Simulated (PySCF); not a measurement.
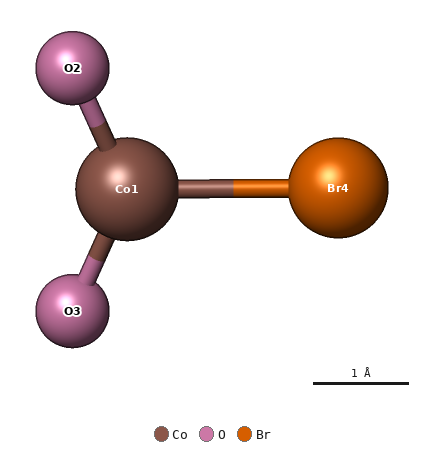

**Figure 1.** The structure as given in the input (ball-and-stick view, seen at a tilt; atoms are numbered from 1 in the order of the input). Sticks mark near contacts.

**Frequency calculation, with input and output: CoO2Br**

System: CoO2Br.
Method: RKS-based PBE0, Co def2-TZVP, O def2-TZVP, Br def2-TZVP; non-relativistic Hamiltonian; density fitting (PySCF 2.14.0).

**Log**
```
init E= -4106.65444928694
  HOMO = -0.31755570775904  LUMO = -0.20734837448673  gap/eV = 2.99889
cycle= 1 E= -4106.65444926759  delta_E= 1.93e-08  |g|= 0.000361  |ddm|= 0.000152
  HOMO = -0.31757046125723  LUMO = -0.207391333235429  gap/eV = 2.99813
cycle= 2 E= -4106.65444849182  delta_E= 7.76e-07  |g|= 0.00231  |ddm|= 0.00095
  HOMO = -0.317556646189507  LUMO = -0.207354370679607  gap/eV = 2.99876
cycle= 3 E= -4106.65444928683  delta_E= -7.95e-07  |g|= 6.46e-05  |ddm|= 0.000808
  HOMO = -0.317557273760386  LUMO = -0.207355034473547  gap/eV = 2.99876
cycle= 4 E= -4106.65444928742  delta_E= -5.92e-10  |g|= 6.3e-06  |ddm|= 2.28e-05
  HOMO = -0.317557475547344  LUMO = -0.207354477753147  gap/eV = 2.99878
cycle= 5 E= -4106.65444928745  delta_E= -3.09e-11  |g|= 7.1e-07  |ddm|= 4.57e-06
  HOMO = -0.317557456837364  LUMO = -0.207354297505818  gap/eV = 2.99878
Extra cycle  E= -4106.65444928744  delta_E= 1.09e-11  |g|= 4.7e-06  |ddm|= 1.63e-06
converged SCF energy = -4106.65444928744
```

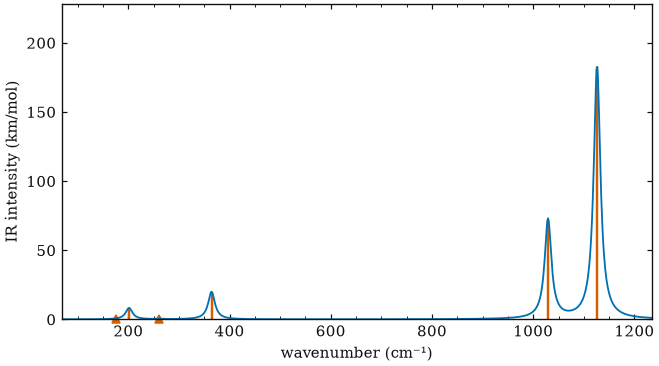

**Figure 2.** Harmonic infrared spectrum, unscaled: sticks (degenerate modes added up, dark ones marked on the axis) with a Lorentzian envelope of 16 cm⁻¹ full width, scaled to the tallest stick. 6 modes from 176 to 1126 cm⁻¹, none imaginary. The strongest line is at 1126 cm⁻¹ (183 km/mol). All modes, in cm⁻¹ (km/mol): 176 (0.0), 201 (8.3), 261 (0.2), 364 (20), 1029 (72), 1126 (183).

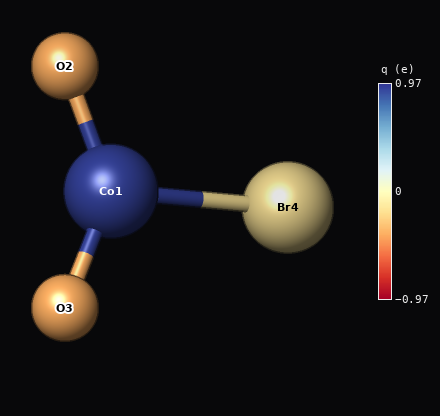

**Figure 3.** Mulliken charges, as the colour of each atom (ball-and-stick view, seen at a tilt; atoms are numbered from 1 in the order of the input; Mulliken charges depend strongly on the basis). By element: Co +0.93, O −0.39 and Br −0.15 e.

This output came from the following input.

**Input file**
```python
from pyscf import gto, scf, dft
mol = gto.M(atom='''
Co     0.000000     0.000000    -0.922977
O      1.413565     0.000000    -1.499520
O     -1.413565     0.000000    -1.499520
Br     0.000000     0.000000     1.297367''',
    basis={'Co': 'def2-TZVP', 'O': 'def2-TZVP', 'Br': 'def2-TZVP'},
    charge=0, spin=0)
mf = dft.RKS(mol, xc='PBE0')
mf.grids.atom_grid = (75, 302)
aux = {'Co': 'def2-universal-JKFIT', 'O': 'def2-universal-JKFIT', 'Br': 'def2-universal-JKFIT'}
mf = mf.density_fit(auxbasis=aux)
mf.conv_tol = 1e-09
mf.diis_space = 10
mf.max_cycle = 60
mf.verbose = 4
mf.kernel()
```

The script is an equivalent of the set-up of the self-consistent field. The run itself was carried out by a driver, which started from the orbitals of the step before it where there was one and computed the further properties.

Run as:
```bash
OMP_NUM_THREADS=4 python axn.py task.json out
```

**Summary**

- outcome: converged
- total energy: −4106.654449 hartree
- HOMO: −8.64 eV
- LUMO: −5.64 eV
- zero-point energy: 0.007195 hartree
- dipole moment: 0.02 D
- wavenumbers, lowest and highest: 176 and 1126 cm⁻¹
- hardware: 4 threads of AMD EPYC (Zen 5), 32 GiB of memory available, shared host
- wall time: 41 s (CPU time 2.5 min)
- peak memory: 1.6 GiB
